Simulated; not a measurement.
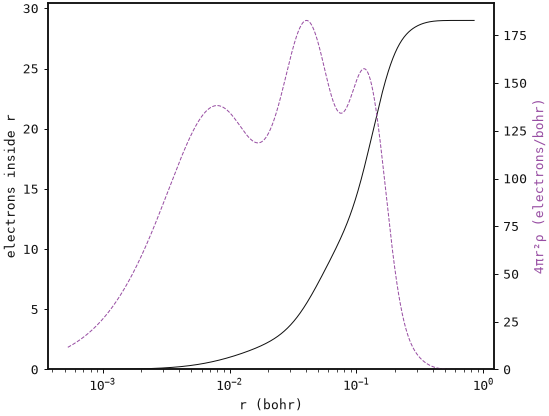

The Am⁶⁶⁺ ion in the configuration [Ar] 3d10 4s1. All numbers are computed, not measured: scalar-relativistic Kohn-Sham, Slater X-alpha with alpha = 0.819, spin-unpolarised, spherical densities, point nucleus (the in-house radial solver).

The plot shows the number of electrons inside radius r (solid) and the radial density 4πr²ρ (dashed).

> What does the plot show?

The count levels off at 29 electrons. Half of them lie within 0.100 bohr, 90 % within 0.198 bohr and 99 % within 0.327 bohr. The radial density has minima at 0.0168 and 0.0755 bohr, where the count stands at 1.9 and 11.0; these part the shells that the density resolves.

The run behind this took 0.11 s (wall time) on one thread (processor not recorded).
